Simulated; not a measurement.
Input

```
crystal:
  periodic: [false, false, false]
  atoms:
    - {symbol: C, position_ang: [-1.176610, -0.630698, 0.588814]}
    - {symbol: C, position_ang: [-0.530371, -0.144810, -0.707224]}
    - {symbol: Ca, position_ang: [1.216993, -0.100918, 1.508477]}
    - {symbol: Sn, position_ang: [1.733438, 0.284348, -1.282251]}
    - {symbol: H, position_ang: [-0.712840, -1.564724, 0.984858]}
    - {symbol: H, position_ang: [-2.246822, -0.884659, 0.486318]}
    - {symbol: H, position_ang: [-1.048745, 0.766344, -1.049246]}
    - {symbol: H, position_ang: [-0.705596, -0.925164, -1.466322]}
    - {symbol: H, position_ang: [2.005813, -1.304265, -0.290072]}
    - {symbol: H, position_ang: [-1.171659, 0.126757, 1.413402]}
basis:
  gaussian: {orbitals: def2-TZVPD}
hamiltonian: {xc: pbe0}
output: {forces: true, orbitals: {seedname: orbitals}}
```

Launched as:

```sh
dft run input.yaml --threads 2 --pin off --max-ram 4350MiB --events-out events.jsonl --progress --plain --runs-dir runs
```

Geometry: r2SCAN-D4/def2-SVP; core potentials replace the inner electrons of Sn.

The calculation used an electronic-structure code, isolated molecule in a Gaussian basis; Kohn-Sham density functional theory, functional PBE0.

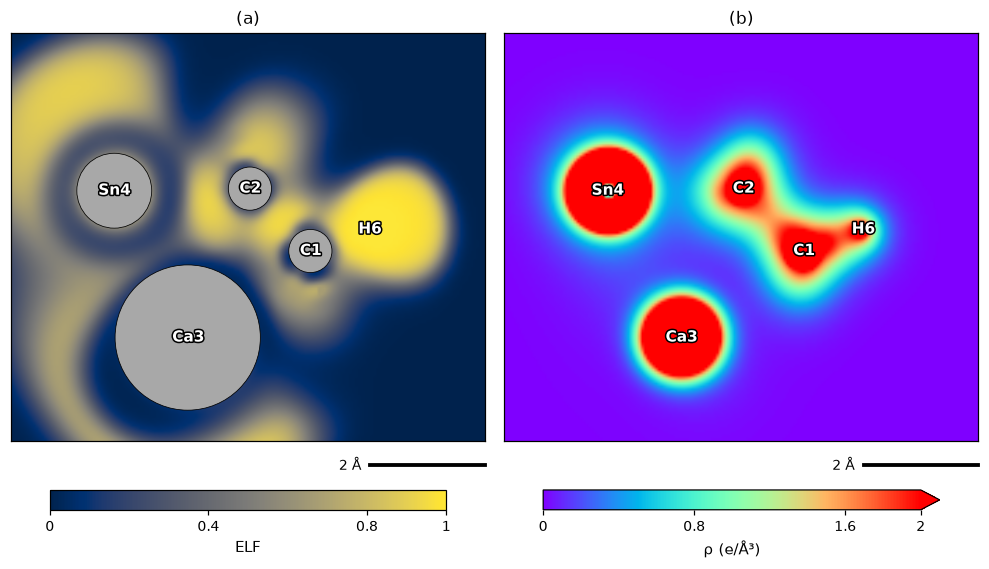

C2H6CaSn. (a) ELF; (b) electron density on the plane of atoms C1, Ca3 and Sn4. Grey discs cover the atomic cores in the ELF map.

**What do the fields say about this system?**

- The plane passes through C, Ca, Sn and H nuclei.
- C–C (1.53 Å): the density is about 1.6 e/Å³ at the midpoint; the ELF peaks at about 0.95 between the atoms, as expected for localised, covalent bonding.
- C–Sn (2.37 Å): ρ at the midpoint is about 0.45 e/Å³; the ELF peaks at about 0.90 in the valence shell of C, 0.8 Å from its nucleus, and drops to about 0.15 between the two atoms.
- C–Ca (2.62 Å): the density is about 0.15 e/Å³ at the midpoint; the ELF peaks at about 0.60 in the valence shell of C, 0.7 Å from its nucleus, and is about 0.05 at the midpoint.
- Ca–Sn (2.86 Å): ρ at the midpoint is about 0.21 e/Å³; the ELF is about 0.25 at the midpoint.
- C–H (1.10 Å): ρ at the midpoint is about 2 e/Å³; the ELF climbs to about 1 towards the hydrogen, as it does in any bond to H: a covalent bond by its length.

Run time: the run behind this (10 atoms in its input) took 11 s of wall time on 2 threads of Arm Neoverse V1. The host was shared with other jobs. The program was a development build.
